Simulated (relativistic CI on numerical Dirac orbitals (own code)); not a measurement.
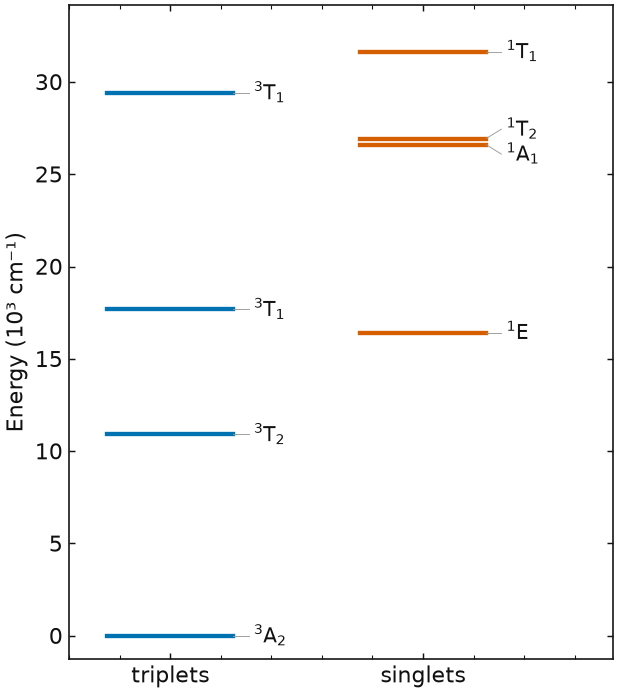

Terms of d² with B = 960 and C = 4,610 cm⁻¹ in a field of Td symmetry with 10Dq = −10,900 cm⁻¹. Parametric ligand-field model of a d shell (Racah B and C, crystal field, no spin-orbit coupling), computed by exact diagonalisation.

> Give the ground term and the d–d bands.

The ground term is ³A₂, with 2.0 electrons in the e pair. Lowest spin-allowed bands: ³T₂ at 10,900 cm⁻¹, ³T₁ at 17,700 cm⁻¹ and ³T₁ at 29,400 cm⁻¹. Lowest spin-forbidden terms: ¹E at 16,400 cm⁻¹ and ¹A₁ at 26,600 cm⁻¹.
